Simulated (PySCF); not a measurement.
## SiO: one change and its effect

System: SiO, charge +1, multiplicity 2.
Method of run A: UKS B3LYP-D4/def2-TZVPP (PySCF 2.14.0).

Text and figures count atoms from 1; the logs count them from 0 in places.

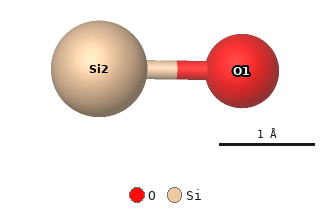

Fig. 1: The structure (ball-and-stick view, seen on its broad side; atoms are numbered from 1 in the order of the input).

## Input, run A
```python
import json, numpy as np
from pyscf import gto, scf, dft, mp, cc, lib
mol = gto.M(atom="""
O      0.000000    -0.000000    -0.016183
Si    -0.000000     0.000000     1.500403
""", basis='def2-TZVPP', charge=1, spin=1, verbose=3, max_memory=4000)
def mean_field(mol):
    mf = dft.UKS(mol, xc='b3lyp')
    mf.grids.level = 3
    mf.disp = "d4"
    mf.conv_tol = 1e-9; mf.chkfile = None; mf.max_cycle = 100
    return mf
last = {}
def solved(mol):
    mf = mean_field(mol); mf.kernel(last.get('dm'))
    if not mf.converged: mf = mf.newton().run(mf.mo_coeff, mf.mo_occ).undo_soscf()
    for _ in range(2 if mol.verbose or not last else 0):   # follow an internal instability downhill
        mo, _, stable, _ = mf.stability(return_status=True)
        if stable: break
        mf.kernel(mf.make_rdm1(mo, mf.mo_occ))
        if not mf.converged: mf = mf.newton().run(mf.mo_coeff, mf.mo_occ).undo_soscf()
    assert mf.converged
    last['dm'] = mf.make_rdm1()
    return mf
out = {}
def energy(mol, gradient=False):
    mf = out['mf'] = solved(mol)
    e = mf.e_tot
    out.update(e=e, ref=mf.e_tot)
    if not gradient: return e
    return e, mf.nuc_grad_method().kernel()
from pyscf.geomopt import as_pyscf_method, geometric_solver
def step(mol):
    mol.verbose = 0; e, g = energy(mol, True)
    print('step  E = %.8f Eh   largest gradient = %.2e Eh/bohr' % (e, abs(g).max()), flush=True); out.setdefault('path', []).append(e)
    return e, g
done, mol = geometric_solver.kernel(as_pyscf_method(mol, step), maxsteps=150, convergence_gmax=3.9e-05, convergence_grms=2.6e-05, convergence_dmax=0.002, convergence_drms=1.3e-03, convergence_energy=1e-06, logIni='quiet.ini')
assert done
print('relaxation converged; final geometry (angstrom):')
print(mol.tostring('raw'))
mol.verbose = 3
print('Total energy: %.8f Eh' % energy(mol))
mf = out.pop('mf')
out['s2'] = mf.spin_square()[0]
out['dipole'] = mf.dip_moment(unit='Debye').tolist()
out['x'] = mol.atom_coords(unit='angstrom').tolist()
json.dump(out, open('result.json', 'w'))
```

Command:
```bash
OMP_NUM_THREADS=2 python input.py
```

Hardware: 2 threads of Arm Neoverse N1, 98 GiB of memory available, shared host.

## Output (run A)
```
step  E = -364.36674445 Eh   largest gradient = 5.51e-03 Eh/bohr
step  E = -364.36677154 Eh   largest gradient = 1.55e-03 Eh/bohr
step  E = -364.36677391 Eh   largest gradient = 3.17e-05 Eh/bohr
step  E = -364.36677392 Eh   largest gradient = 7.04e-06 Eh/bohr
relaxation converged; final geometry (angstrom):
O           0.00000000       -0.00000000       -0.01938618
Si         -0.00000000       -0.00000000        1.50290411
converged SCF energy = -364.366773915426  <S^2> = 0.75912662  2S+1 = 2.0091059
<class 'pyscf.dft.uks.UKS'> wavefunction is stable in the internal stability analysis
Total energy: -364.36677392 Eh
WARN: System has nonzero charge 1; the dipole moment is origin-dependent.
Location of origin: [0. 0. 0.]
Dipole moment(X, Y, Z, Debye): -0.00000, -0.00000,  8.95016
```

The input of run B differs as follows (lines with − go, lines with + come):
```diff
-    mf = dft.UKS(mol, xc='b3lyp')
+    mf = dft.UKS(mol, xc='pbe')
```

What does this change do to the results?

The total energies belong to different methods, so their difference says nothing on which is more stable or more accurate. The functional changes from b3lyp to PBE.

## Output (run B)
```
step  E = -364.13067066 Eh   largest gradient = 1.15e-02 Eh/bohr
step  E = -364.13078711 Eh   largest gradient = 2.98e-03 Eh/bohr
step  E = -364.13079568 Eh   largest gradient = 1.06e-04 Eh/bohr
step  E = -364.13079569 Eh   largest gradient = 9.76e-06 Eh/bohr
relaxation converged; final geometry (angstrom):
O          -0.00000000       -0.00000000       -0.02234514
Si         -0.00000000        0.00000000        1.50585454
converged SCF energy = -364.130795695476  <S^2> = 0.75480194  2S+1 = 2.0047962
<class 'pyscf.dft.uks.UKS'> wavefunction is stable in the internal stability analysis
Total energy: -364.13079570 Eh
WARN: System has nonzero charge 1; the dipole moment is origin-dependent.
Location of origin: [0. 0. 0.]
Dipole moment(X, Y, Z, Debye): -0.00000,  0.00000,  8.88724
```

## The two runs side by side

```tsv
quantity	run A	run B
outcome	converged	converged
total energy (hartree)	−364.366774	−364.130796
⟨S²⟩	0.759	0.755
wall time (shared host)	36 s	33 s
```
